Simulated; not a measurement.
# Simulated STM of bismuthene, 3 layers, AB, part 2 of 3

Aim: Tersoff-Hamann images and vacuum spectra of bismuthene, 3 layers, AB.

Plane-wave DFT, LDA, built-in PAW (the session's first sound run).

So far. Step 2 (Relaxing the slab): The lattice constant a goes from 4.340 to 4.351 Å.

### Step 3. Images and spectra

This step: plane-wave DFT, LDA, built-in PAW; Tersoff-Hamann images.

In the Tersoff-Hamann model the current follows the density of the states between the Fermi level and the bias, at the tip's place. That density is a faint tail, so the mesh is dense, empty bands are added and converged tightly, and narrow windows give the spectrum.

The cell differs from the one that the last finished run ended in (c 53.420 → 27.835 Å).

Contents of input.yaml:

```yaml
crystal:
  lattice:
    - [4.3507250656, 0.0, 0.0]
    - [-2.1753625328, 3.7678384317, 0.0]
    - [0.0, 0.0, 27.8350346957]
  atoms:
    - { symbol: Bi, position: [0.6666666667, 0.3333333333, 0.3053705552] }
    - { symbol: Bi, position: [0.3333333333, 0.6666666667, 0.3644873314] }
    - { symbol: Bi, position: [0.0, 0.0, 0.4506063781] }
    - { symbol: Bi, position: [0.6666666667, 0.3333333333, 0.5099376461] }
    - { symbol: Bi, position: [0.6666666667, 0.3333333333, 0.6353920534] }
    - { symbol: Bi, position: [0.3333333333, 0.6666666667, 0.6946294448] }
kpoints:
  mp_grid: { grid: [18, 18, 1] }
hamiltonian:
  xc: lda
scf:
  occupations: { method: fermi_dirac, width: 0.05 }
  convergence: { dr2_threshold: 1.0e-09 }
  n_extra_bands: 13
efield:
  axis: 3
  dipole_correction: true
  ramp_position: 0.97
  ramp_width: 0.06
output:
  band_densities:
    - { e_range: [-1.0, 0] }
    - { e_range: [-1.5, 0] }
    - { e_range: [-2.5, 0] }
    - { e_range: [0, 1.0] }
    - { e_range: [0, 1.5] }
    - { e_range: [0, 2.5] }
    - { e_range: [-3.0, -2.8] }
    - { e_range: [-2.8, -2.6] }
    - { e_range: [-2.6, -2.4] }
    - { e_range: [-2.4, -2.2] }
    - { e_range: [-2.2, -2.0] }
    - { e_range: [-2.0, -1.8] }
    - { e_range: [-1.8, -1.6] }
    - { e_range: [-1.6, -1.4] }
    - { e_range: [-1.4, -1.2] }
    - { e_range: [-1.2, -1.0] }
    - { e_range: [-1.0, -0.8] }
    - { e_range: [-0.8, -0.6] }
    - { e_range: [-0.6, -0.4] }
    - { e_range: [-0.4, -0.2] }
    - { e_range: [-0.2, 0.0] }
    - { e_range: [0.0, 0.2] }
    - { e_range: [0.2, 0.4] }
    - { e_range: [0.4, 0.6] }
    - { e_range: [0.6, 0.8] }
    - { e_range: [0.8, 1.0] }
    - { e_range: [1.0, 1.2] }
    - { e_range: [1.2, 1.4] }
    - { e_range: [1.4, 1.6] }
    - { e_range: [1.6, 1.8] }
    - { e_range: [1.8, 2.0] }
    - { e_range: [2.0, 2.2] }
    - { e_range: [2.2, 2.4] }
    - { e_range: [2.4, 2.6] }
    - { e_range: [2.6, 2.8] }
    - { e_range: [2.8, 3.0] }
  band_residual_tolerance: 0.0001
  dos: { projected: true, e_range: [-5, 4] }
  write_potential: true
  write_density: true
  volumetric_format: npy
```

On the command line:

```sh
dft run input.yaml --threads 2 --pin off --max-ram 3072MiB --backend cpu --events-out ev --progress --plain --runs-dir out
```

Numbers of over 12 decimals in the logs are rounded to 6 here.

Output:

```text
[...]
Crystal: 6 atoms, lattice volume = 456.295 Å³
Basis set: ecut = 420 eV, 8979 PW (Γ)
Bands: 58, of which v1, the nominal top of the filled ones, is band 45 counted from 1 (44 counted from 0)
Symmetry: 6 space group operations
[...]
k-points: 37 of 324 (time reversal used)
[...]
SCF iter   1: F=—  HF=-72514.174398 eV  |F-HF|=—  |Δ(HF+E_count)|=         —  Δρ=2.33e-3  dr2=1.25e-1  ethr=1.77e-3  p=-0.007 e·Å  D=-2.66e-3 V/Å  ΔV_dip=0.07 eV  dr2_dipole=1.31e-3  V_vac-E_F(+/−)=4.30/4.23 eV  ⟨swp⟩=8.8  Hψ=9762  notcnv=0  defer=72
efield: sawtooth ramp at fractional position 0.9700 (set: `efield.ramp_position`, or a place that a band, a saddle search or an elastic batch's reference lends), width 0.0600; the density the first Hamiltonian is built on has a dipole p = -0.007 e·Å; the dipole correction subtracts the counter field D = -2.66e-3 V/Å, which shifts the + side's vacuum level by +0.07 eV against the − side's; the planar-averaged density in the ramp window peaks in size at 2.3e-5 e/Å³
[...]
SCF iter   2: F=—  HF=-72514.198806 eV  |F-HF|=—  |Δ(HF+E_count)|=   2.44e-2  Δρ=2.49e-3  dr2=3.70e-1  ethr=1.39e-4  p=0.012 e·Å  D=4.79e-3 V/Å  ΔV_dip=-0.13 eV  dr2_dipole=1.05e-4  V_vac-E_F(+/−)=3.90/4.03 eV  ⟨swp⟩=3.2  Hψ=4687  notcnv=0  defer=150
[...]
SCF iter  10: F=-72514.165001 eV  HF=-72514.165001 eV  |F-HF|=2.91e-11  |Δ(HF+E_count)|=  9.90e-10  Δρ=1.29e-7  dr2=9.84e-11  ethr=1.11e-12  p=0.006 e·Å  D=2.27e-3 V/Å  ΔV_dip=-0.06 eV  dr2_dipole=1.83e-11  V_vac-E_F(+/−)=4.04/4.10 eV  ⟨swp⟩=18.5  Hψ=8538  notcnv=0
SCF 1 converged in 10 iterations: F = -72514.165001 eV  dr2 = 9.84e-11
[...]
NSCF: frozen V_eff on 22 k-points
efield: sawtooth ramp at fractional position 0.9700 (kept from the solve that this one continues, or follows in the run), width 0.0600; the density the first Hamiltonian is built on has a dipole p = 0.006 e·Å; the dipole correction subtracts the counter field D = 2.27e-3 V/Å, which shifts the + side's vacuum level by -0.06 eV against the − side's; the planar-averaged density in the ramp window peaks in size at 1.5e-7 e/Å³
[...]
SCF converged after 10 iterations
Free energy (F): -72514.165001 eV
[...]
Internal energy: -72514.155515 eV  (E = F + TS)
E sigma→0 (E₀):  -72514.160258 eV
Entropy (-TS):   -0.009485 eV (-1.581 meV/atom)
Fermi energy:    2.297174 eV
Dipole field:    D = 0.002275 V/Å  (p = 0.005736 e·Å, saw-weighted, corrected)
Work function:   Φ+ = 4.0393 eV   Φ− = 4.1026 eV
Levels:          The Fermi level and band energies are counted from a zero that moves with the ramp; work functions are not
[...]
--- Band table (eV; the first three rows and the last of 37) ---
  k-point 0: bands = [... 41 lower, 1.5812, 1.7359, 1.7359, 1.8295, 1.9302, 3.3213, 3.6957, 3.6957, ... 9 higher]
  k-point 1: bands = [... 41 lower, 1.5210, 1.5956, 1.6952, 2.2019, 2.4370, 3.1964, 3.5523, 3.7540, ... 9 higher]
  k-point 2: bands = [... 41 lower, 1.3507, 1.5713, 1.6286, 2.2401, 2.7221, 3.2173, 3.7416, 3.8936, ... 9 higher]
  k-point 36: bands = [... 41 lower, -0.2602, -0.0851, 0.0210, 0.7288, 2.9729, 3.2436, 3.6334, 3.9579, ... 9 higher]
--- Band densities, each state counted as filled ---
  window                                       electrons  max residual (eV)  cut levels
  e_range: [-1, 0]                              1.666667             4.2e-6           0
  e_range: [-1.5, 0]                            3.814815             4.2e-6           0
  e_range: [-2.5, 0]                            9.802469             4.2e-6           0
  e_range: [0, 1]                               2.987654             4.7e-5           0
  e_range: [0, 1.5]                             5.629630             4.7e-5           0
  e_range: [0, 2.5]                            10.654321             4.5e-5           0
  e_range: [-3, -2.8]                           1.129630             2.7e-6           0
  e_range: [-2.8, -2.6]                         1.327160             3.0e-6           0
  e_range: [-2.6, -2.4]                         0.901235             2.9e-6           0
  e_range: [-2.4, -2.2]                         1.506173             3.5e-6           0
  e_range: [-2.2, -2]                           1.043210             3.5e-6           0
  e_range: [-2, -1.8]                           0.925926             3.3e-6           0
  e_range: [-1.8, -1.6]                         1.574074             3.6e-6           0
  e_range: [-1.6, -1.4]                         1.067901             3.6e-6           0
  e_range: [-1.4, -1.2]                         0.820988             3.8e-6           0
  e_range: [-1.2, -1]                           0.753086             3.5e-6           0
  e_range: [-1, -0.8]                           0.555556             3.6e-6           0
  e_range: [-0.8, -0.6]                         0.530864             3.6e-6           0
  e_range: [-0.6, -0.4]                         0.166667             3.3e-6           0
  e_range: [-0.4, -0.2]                         0.191358             3.8e-6           0
  e_range: [-0.2, 0]                            0.222222             4.2e-6           0
  e_range: [0, 0.2]                             0.259259             4.7e-5           0
  e_range: [0.2, 0.4]                           0.277778             4.5e-5           0
  e_range: [0.4, 0.6]                           0.407407             4.4e-5           0
  e_range: [0.6, 0.8]                           1.290123             3.5e-5           0
  e_range: [0.8, 1]                             0.753086             3.5e-5           0
  e_range: [1, 1.2]                             0.932099             2.1e-5           0
  e_range: [1.2, 1.4]                           1.320988             3.3e-5           0
  e_range: [1.4, 1.6]                           0.870370             3.4e-5           0
  e_range: [1.6, 1.8]                           1.574074             1.7e-5           0
  e_range: [1.8, 2]                             0.666667             2.0e-5           0
  e_range: [2, 2.2]                             0.901235             2.1e-5           0
  e_range: [2.2, 2.4]                           0.870370             1.8e-5           0
  e_range: [2.4, 2.6]                           1.382716             2.1e-5           0
  e_range: [2.6, 2.8]                           1.475309             3.3e-5           0
  e_range: [2.8, 3]                             0.370370             2.0e-5           0
```

Elapsed: 1.9 min, on 2 threads of AMD EPYC 7R43, shared host; peak memory 1.3 GiB.

Numbers from this step:

- energy at zero smearing: -72514.1603 eV
- work function, upper face: 4.039 eV
- work function, lower face: 4.103 eV
- dipole along the normal: 0.005736 e·Å
- decay constant at -1 V: 1.058 Å⁻¹
- decay constant at -1.5 V: 1.099 Å⁻¹
- decay constant at -2.5 V: 1.180 Å⁻¹
- decay constant at +1 V: 0.9913 Å⁻¹
- decay constant at +1.5 V: 0.9516 Å⁻¹
- decay constant at +2.5 V: 0.9061 Å⁻¹
- step between the vacuum levels: -0.06332 eV

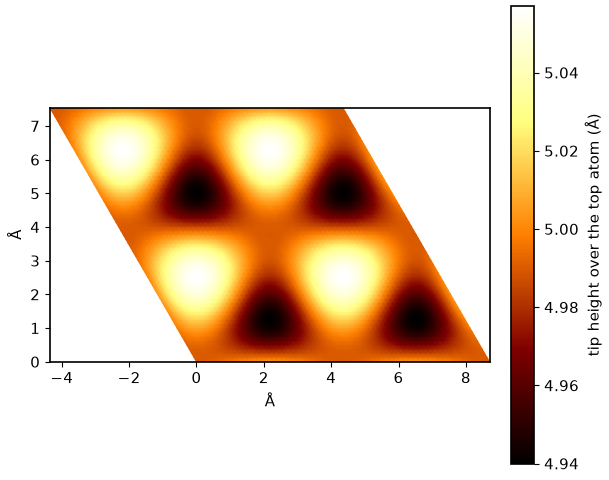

Tip height over the top atom over a1 and a2. Constant current at the density 1.093e-05 e/Å^3, sample bias +1 V. The cell is repeated, with its origin at the lower left corner.

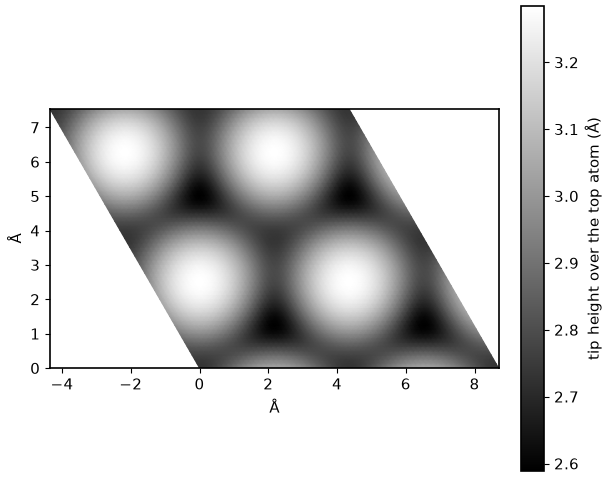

Tip height over the top atom over a1 and a2. Constant current at the density 2.855e-04 e/Å^3, sample bias -1.5 V. The cell is repeated, with its origin at the lower left corner.

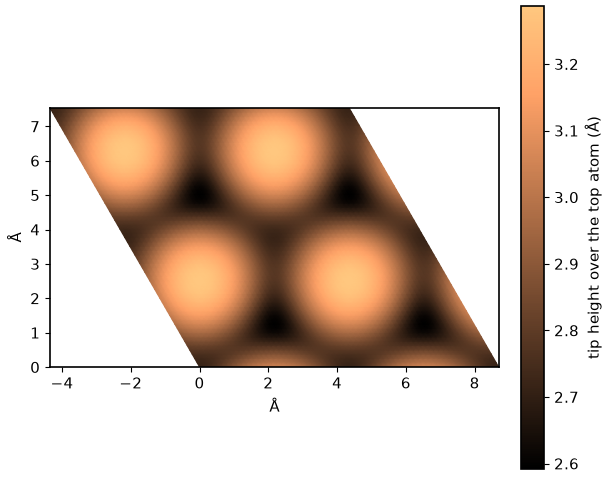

Tip height over the top atom over a1 and a2. Constant current at the density 5.503e-04 e/Å^3, sample bias -2.5 V. The cell is repeated, with its origin at the lower left corner.

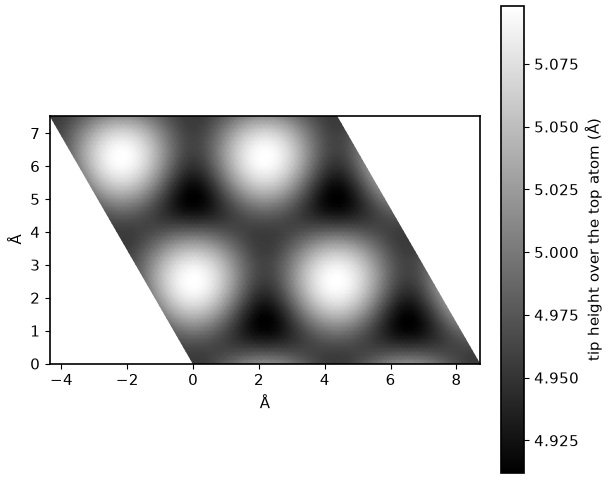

Tip height over the top atom over a1 and a2. Constant current at the density 4.916e-06 e/Å^3, sample bias -2.5 V. The cell is repeated, with its origin at the lower left corner.

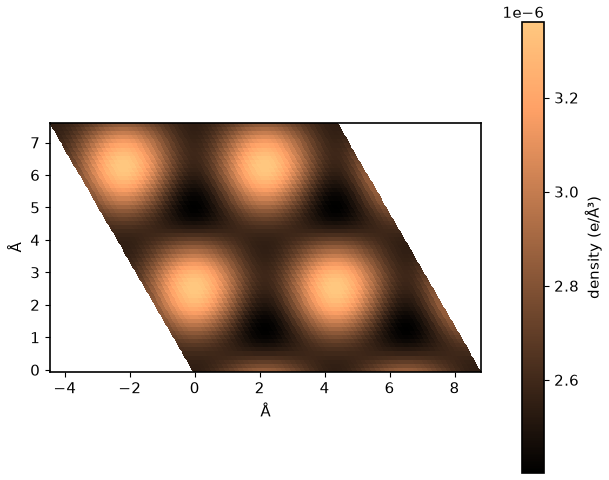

Density over a1 and a2. Constant height 5 Å over the top atom, sample bias -1 V. The cell is repeated, with its origin at the lower left corner.

Local density of states 4 A over the top atom against energy, zero at the Fermi level; values in e/(Å³ eV):

| energy (eV) | mean over the cell | over Bi (atom 6) |
| --- | --- | --- |
| -2.90 | 4.1e-6 | 7.6e-6 |
| -2.30 | 2.3e-5 | 4.6e-5 |
| -1.70 | 2.9e-5 | 4.8e-5 |
| -0.90 | 1.6e-5 | 2.7e-5 |
| -0.30 | 2.0e-5 | 3.2e-5 |
| -0.10 | 4.5e-5 | 5.9e-5 |
| 0.30 | 2.9e-5 | 3.0e-5 |
| 0.90 | 9.9e-5 | 1.3e-4 |
| 1.70 | 3.9e-4 | 5.3e-4 |
| 2.30 | 3.0e-4 | 4.7e-4 |
| 2.90 | 5.5e-5 | 6.9e-5 |

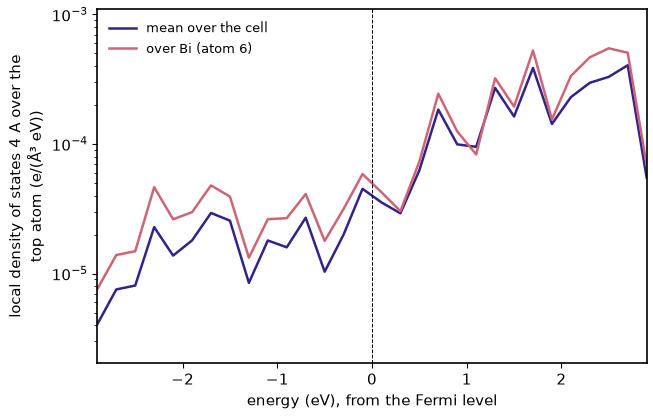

Local density of states 4 A over the top atom, plotted against energy.

States from -1.5 to 0 eV. The planar mean of the window's density by height over the top atom:

```
height over the top atom (Å)  planar mean of the window's density (e/Å³)
                        1.50                                     0.00628
                        1.75                                     0.00391
                        2.00                                     0.00237
                        2.25                                     0.00141
                        2.50                                      8.3e-4
                        2.75                                      4.9e-4
                        3.00                                      2.9e-4
                        3.25                                      1.7e-4
                        3.50                                      9.6e-5
                        3.75                                      5.6e-5
                        4.00                                      3.2e-5
                        4.25                                      1.9e-5
                        4.50                                      1.1e-5
                        4.75                                      6.1e-6
                        5.00                                      3.5e-6
                        5.25                                      2.0e-6
                        5.50                                      1.2e-6
                        5.75                                      6.7e-7
                        6.00                                      3.8e-7
                        6.25                                      2.2e-7
                        6.50                                      1.3e-7
                        6.75                                      7.2e-8
```

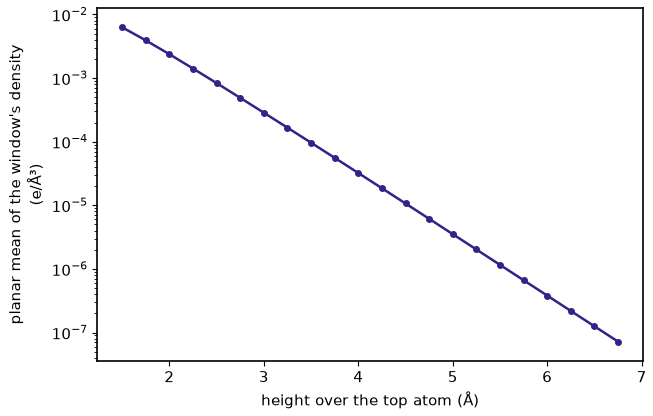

Planar mean of the window's density against height over the top atom.

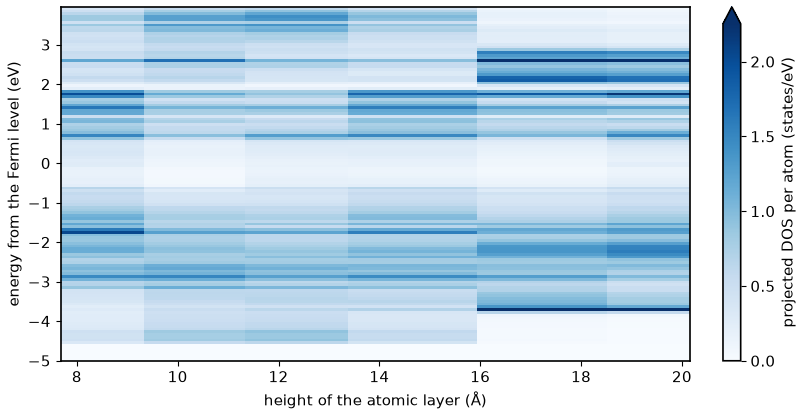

Projected DOS per atom over height of the atomic layer and energy from the Fermi level. Layers: Bi Bi Bi Bi Bi Bi from below.

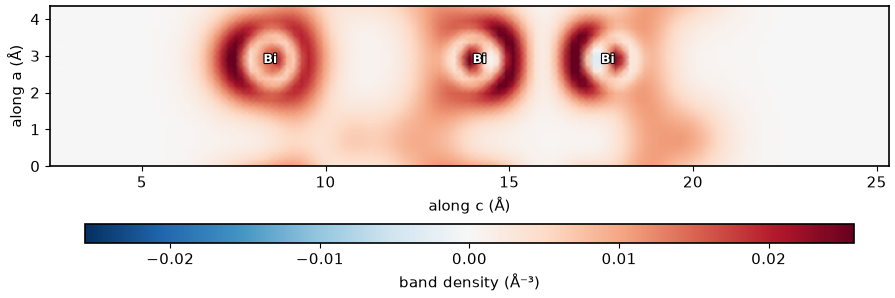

Band density in the ca plane at fractional y = 0.333, with atoms of Bi within 0.2 Å of it. The far vacuum is left out of the map.

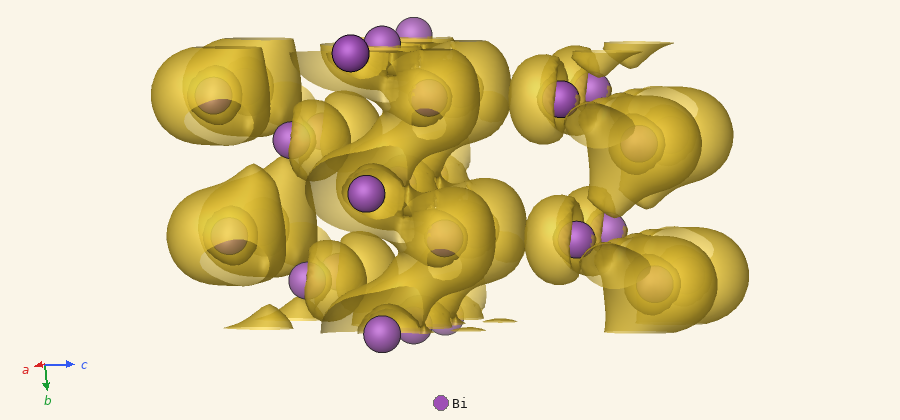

Surface of band density = 0.011 Å⁻³, which holds about 50 % of the integral of its size. 2×2×1 cells are drawn.

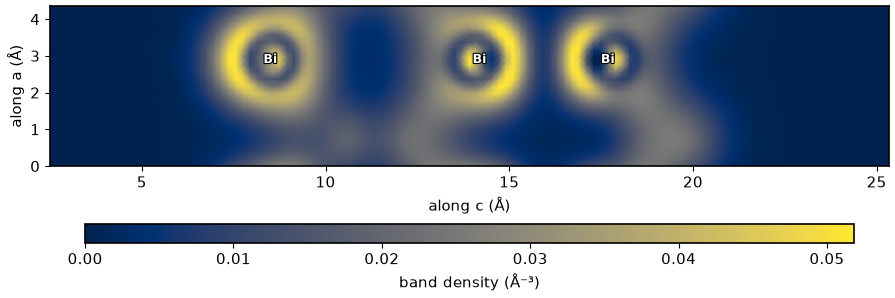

Band density in the ca plane at fractional y = 0.333, with atoms of Bi within 0.2 Å of it. The far vacuum is left out of the map.

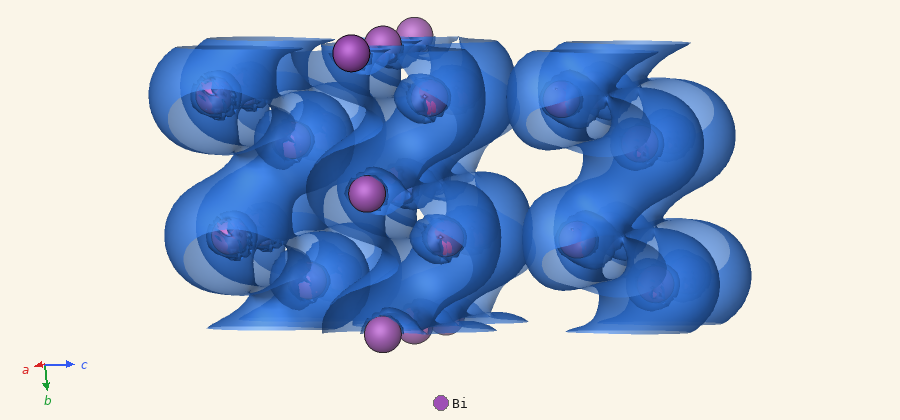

Surface of band density = 0.017 Å⁻³, which holds about 70 % of the integral of its size. 2×2×1 cells are drawn.

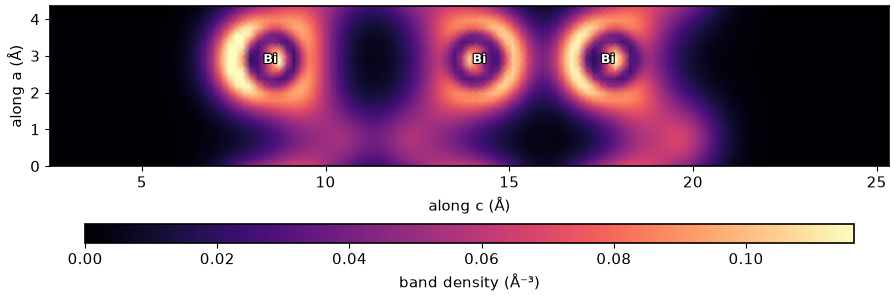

Band density in the ca plane at fractional y = 0.333, with atoms of Bi within 0.2 Å of it. The far vacuum is left out of the map.

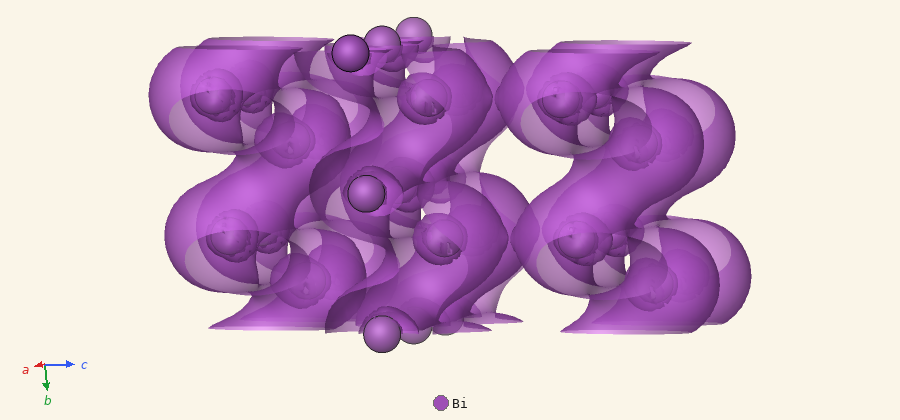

Surface of band density = 0.043 Å⁻³, which holds about 70 % of the integral of its size. 2×2×1 cells are drawn.

By hand: a state at energy E under a flat barrier decays with κ = 0.512 √(barrier in eV) Å⁻¹. For the window at +1 V the mean barrier is 4.04 − (+0.50) = 3.54 eV, so κ = 0.96 Å⁻¹ for states at the zone centre; the fit gives 0.99 Å⁻¹. It is larger, as for states with momentum along the surface, which decay faster.

Over the biases and setpoints the corrugation runs from 0.091 to 0.78 Å.

(Continued in part 3 of 3.)

[Logs are printed without paths, hosts, clocks, repeated set-up lines and the standing remarks that a program may print on its own settings, such as how far it seeks lower states.]

[Hosts, paths, dates, database ids (printed as entryN), source tags and the programs' standing remarks are cut or masked in the printed files.]
